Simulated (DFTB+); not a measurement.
**C3H6CuN: geometry relaxation**

System: C3H6CuN, SMILES CC#[N+][Cu-][CH3].
Method: GFN2-xTB, R-SCC, dispersion built in (DFTB+ 25.1).

The geometry comes from this level: GFN2-xTB.

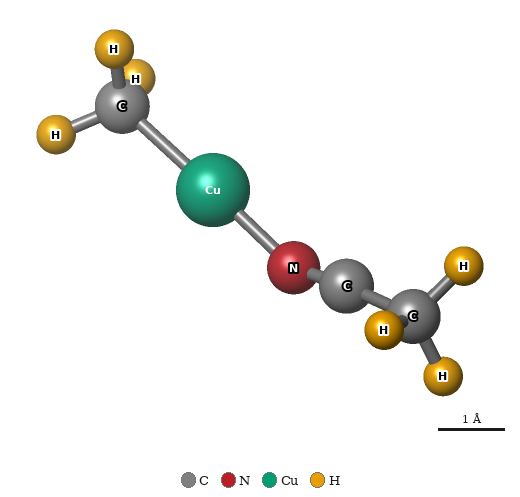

Fig. 1: The structure as given in the input (ball-and-stick view, seen at a tilt). Sticks mark near contacts. Bond lengths as drawn: Cu–N 1.77 Å, C–C 1.43 Å, C–Cu 1.98 Å, C–H 1.09 to 1.10 Å and C–N 1.16 Å.

**Input (dftb_in.hsd)**
```
Geometry = GenFormat {
  <<< "geo.gen"
}

Driver = GeometryOptimisation {
  Optimiser = Rational {}
  MaxSteps = 100
  Convergence {
    GradElem = 0.001
  }
  AppendGeometries = Yes
}

Hamiltonian = xTB {
  Method = "GFN2-xTB"
  Charge = 0
}

Analysis {
  PrintForces = Yes
}

Options {
  WriteResultsTag = Yes
}

InputVersion = 25.1
```

**File geo.gen**
```
11 C
C N Cu H
   1  1     -1.798460     -2.321260      0.532230
   2  1     -1.007410     -1.277860     -0.037280
   3  2     -0.399920     -0.467070     -0.601620
   4  3      0.692090      0.920770     -0.455110
   5  1      1.923700      2.469810     -0.386480
   6  4     -1.176600     -2.946060      1.173860
   7  4     -2.229260     -2.936460     -0.258700
   8  4     -2.602420     -1.887820      1.127360
   9  4      2.196510      2.756110      0.636290
  10  4      2.878630      2.305540     -0.895250
  11  4      1.523150      3.384290     -0.835300
```

Command:
```bash
dftb+ > output.log
```

**What the program printed**
```
|  DFTB+ development version (commit: a23bfb2)

Reading input file 'dftb_in.hsd'
Parser version: 14

--------------------------------------------------------------------------------

Processed input in HSD format written to 'dftb_pin.hsd'

Starting initialization...
--------------------------------------------------------------------------------
OpenMP threads:              1
Chosen random seed:          1626954710
Current stacksize:           unlimited
Mode:                        Geometry optimisation relaxation
Self consistent charges:     Yes
SCC-tolerance:                 0.100000E-04
Max. scc iterations:                    100
Shell resolved Hubbard:      Yes
Spin polarisation:           No
Nr. of up electrons:            17.000000
Nr. of down electrons:          17.000000
Periodic boundaries:         No
Electronic solver:           Relatively robust
Mixer:                       Broyden mixer
Mixing parameter:                  0.200000
Nr. of chrg. vec. in memory:            100
Max. SCC-cycles:                        100
Max. nr. of geometry steps:             100
tblite library version:      0.3.0
-> parametrization:          GFN2-xTB
-> repulsion:                Yes
-> dispersion:               Yes
-> halogen bonding:          No
-> electrostatics:           Yes
   -> isotropic:             Yes
   -> anisotropic:           Yes
   -> third-order:           Yes
Electronic temperature:              0.950045E-03 H      0.258520E-01 eV
Initial charges:             Set automatically (system chrg:   0.000E+00)
Included shells:             C:  s, p
                             N:  s, p
                            Cu:  d, s, p
                             H:  s
Extra options:
                             Mulliken analysis
                             Force calculation
Force type                   original

--------------------------------------------------------------------------------

***  Geometry step: 0

 iSCC Total electronic   Diff electronic      SCC error
    1   -0.16350379E+02    0.00000000E+00    0.72871402E+00
    2   -0.16465321E+02   -0.16350379E+02    0.45639445E+00
    3   -0.16475149E+02   -0.11494185E+00    0.49889790E+00
    4   -0.16466787E+02   -0.98287333E-02    0.44942544E+00
    5   -0.16459012E+02    0.83621214E-02    0.24479137E+00
    6   -0.16461313E+02    0.77750430E-02    0.11615143E+00
    7   -0.16465394E+02   -0.23012739E-02    0.77123296E-01
    8   -0.16467484E+02   -0.40807844E-02    0.19338287E-01
    9   -0.16468256E+02   -0.20894364E-02    0.31581539E-01
   10   -0.16468022E+02   -0.77275495E-03    0.41073443E-02
   11   -0.16468047E+02    0.23417289E-03    0.68686037E-02
   12   -0.16467980E+02   -0.25173272E-04    0.52637446E-02
   13   -0.16467963E+02    0.67024583E-04    0.95927464E-03
   14   -0.16467912E+02    0.16987772E-04    0.69691941E-03
   15   -0.16467937E+02    0.51413101E-04    0.84918292E-04
   16   -0.16467936E+02   -0.24604977E-04    0.69593753E-04
   17   -0.16467935E+02    0.29566199E-06    0.31493073E-04
   18   -0.16467935E+02    0.12070592E-05    0.11689023E-04
   19   -0.16467935E+02   -0.79399335E-07    0.40844740E-05

Total Energy:                      -16.2459122869 H         -442.0738 eV
Extrapolated to 0K:                -16.2459122869 H         -442.0738 eV
Total Mermin free energy:          -16.2459122869 H         -442.0738 eV
Force related energy:              -16.2459122869 H         -442.0738 eV

total energy  -1.6245912E+01 H       energy change -1.6245912E+01 H
gradient norm  9.0565220E-04 H/a0    max. gradient  4.2737056E-04 H/a0
step length    0.0000000E+00 a0      max. step      0.0000000E+00 a0

Geometry converged

--------------------------------------------------------------------------------
--------------------------------------------------------------------------------
SCC                                    +       0.01 ( 78.4%)       0.02 ( 81.0%)
--------------------------------------------------------------------------------
Missing                                +       0.00 ( 21.6%)       0.00 ( 19.0%)
Total                                  =       0.02 (100.0%)       0.02 (100.0%)
--------------------------------------------------------------------------------
```

**File detailed.out**
```
Fermi distribution function

Geometry optimization step: 0

********************************************************************************
 iSCC Total electronic   Diff electronic      SCC error
   19   -0.16467935E+02   -0.79399335E-07    0.40844740E-05
********************************************************************************

 Total charge:    -0.00000000

 Atomic gross charges (e)
 Atom           Charge
    1      -0.10386303
    2       0.11226958
    3      -0.08886511
    4       0.00556213
    5      -0.20527402
    6       0.09498152
    7       0.09441620
    8       0.09509913
    9      -0.00267285
   10      -0.00084165
   11      -0.00081189

Nr. of electrons (up):     34.00000000
Atom populations (up)
 Atom       Population
    1       4.10386303
    2       3.88773042
    3       5.08886511
    4      10.99443787
    5       4.20527402
    6       0.90501848
    7       0.90558380
    8       0.90490087
    9       1.00267285
   10       1.00084165
   11       1.00081189

l-shell populations (up)
 Atom Sh.   l       Population
    1   1   0       1.02042514
    1   2   1       3.08343789
    2   1   0       1.14909224
    2   2   1       2.73863819
    3   1   0       1.38807915
    3   2   1       3.70078596
    4   1   2       9.70783399
    4   2   0       0.79976717
    4   3   1       0.48683672
    5   1   0       0.95653578
    5   2   1       3.24873823
    6   1   0       0.90501848
    7   1   0       0.90558380
    8   1   0       0.90490087
    9   1   0       1.00267285
   10   1   0       1.00084165
   11   1   0       1.00081189

Orbital populations (up)
 Atom Sh.   l   m       Population  Label
    1   1   0   0       1.02042514  s
    1   2   1  -1       1.00930892  p_y
    1   2   1   0       1.04396844  p_z
    1   2   1   1       1.03016053  p_x
    2   1   0   0       1.14909224  s
    2   2   1  -1       0.91412256  p_y
    2   2   1   0       0.91583702  p_z
    2   2   1   1       0.90867861  p_x
    3   1   0   0       1.38807915  s
    3   2   1  -1       1.21377339  p_y
    3   2   1   0       1.26003739  p_z
    3   2   1   1       1.22697518  p_x
    4   1   2  -2       1.96148063  d_xy
    4   1   2  -1       1.97809355  d_yz
    4   1   2   0       1.96437771  d_z2
    4   1   2   1       1.90155310  d_xz
    4   1   2   2       1.90232901  d_x2-y2
    4   2   0   0       0.79976717  s
    4   3   1  -1       0.27660880  p_y
    4   3   1   0       0.02783278  p_z
    4   3   1   1       0.18239514  p_x
    5   1   0   0       0.95653578  s
    5   2   1  -1       1.15309678  p_y
    5   2   1   0       0.99765491  p_z
    5   2   1   1       1.09798654  p_x
    6   1   0   0       0.90501848  s
    7   1   0   0       0.90558380  s
    8   1   0   0       0.90490087  s
    9   1   0   0       1.00267285  s
   10   1   0   0       1.00084165  s
   11   1   0   0       1.00081189  s

Fermi level:                        -0.2874314548 H           -7.8214 eV
Band energy:                       -15.9290701750 H         -433.4521 eV
TS:                                  0.0000000000 H            0.0000 eV
Band free energy (E-TS):           -15.9290701750 H         -433.4521 eV
Extrapolated E(0K):                -15.9290701750 H         -433.4521 eV
Input / Output electrons (q):     34.0000000000     34.0000000000

Energy H0:                         -16.4869297258 H         -448.6322 eV
Energy SCC:                          0.0189942701 H            0.5169 eV
Total Electronic energy:           -16.4679354558 H         -448.1153 eV
Repulsive energy:                    0.2267703287 H            6.1707 eV
Total energy:                      -16.2459122869 H         -442.0738 eV
Extrapolated to 0:                 -16.2459122869 H         -442.0738 eV
Total Mermin free energy:          -16.2459122869 H         -442.0738 eV
Force related energy:              -16.2459122869 H         -442.0738 eV

Non-constrained calculation

SCC converged

Full geometry written in geo_end.{xyz|gen}

Total Forces
    1      0.000045853643     -0.000030157823      0.000086645408
    2      0.000260190627      0.000412112424     -0.000427370561
    3     -0.000080142021     -0.000083014815      0.000380582922
    4     -0.000019925564     -0.000218655083      0.000020765759
    5     -0.000137953808      0.000036956643     -0.000022892980
    6      0.000027661442     -0.000066378773      0.000061223705
    7     -0.000086699207     -0.000140649815     -0.000188895752
    8     -0.000191100119     -0.000001444462      0.000157194215
    9      0.000045015211      0.000030540598      0.000009463243
   10      0.000141887276      0.000045242027     -0.000048954017
   11     -0.000004787480      0.000015449080     -0.000027761942

Maximal derivative component:        0.427371E-03 au

Dipole moment:   -1.95302137   -2.52412540    0.72019621 au
Dipole moment:   -4.96408559   -6.41568735    1.83055631 Debye

Geometry converged
```

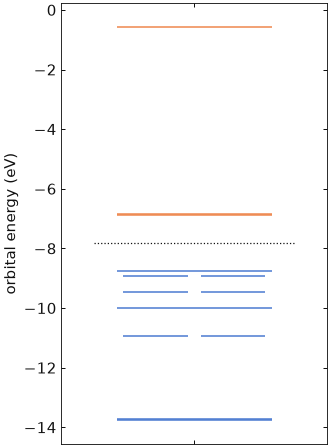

Fig. 2: Orbital energies near the frontier; the dotted line parts filled from empty levels, and levels within 0.02 eV of each other stand side by side. Highest filled −8.75 eV, lowest empty −6.89 eV, 1.86 eV apart.

**Key numbers**

```tsv
quantity	value
outcome	converged
total energy	−16.245912 hartree
basis functions	31
largest force	0.033 eV/Å
HOMO	−8.75 eV
LUMO	−6.89 eV
dipole moment	8.32 D
hardware	1 thread of Intel Xeon (Emerald Rapids), 128 GiB of memory available, shared host
peak memory	0.071 GiB
```

**Notes**

Settings chosen away from the usual ones: optimiser.

Cost: the DFTB+ run behind this (11 atoms in its input) took 0.06 s of wall time on one thread of Intel Xeon Platinum 8559C (Emerald Rapids). The machine was shared, so the time is rough.
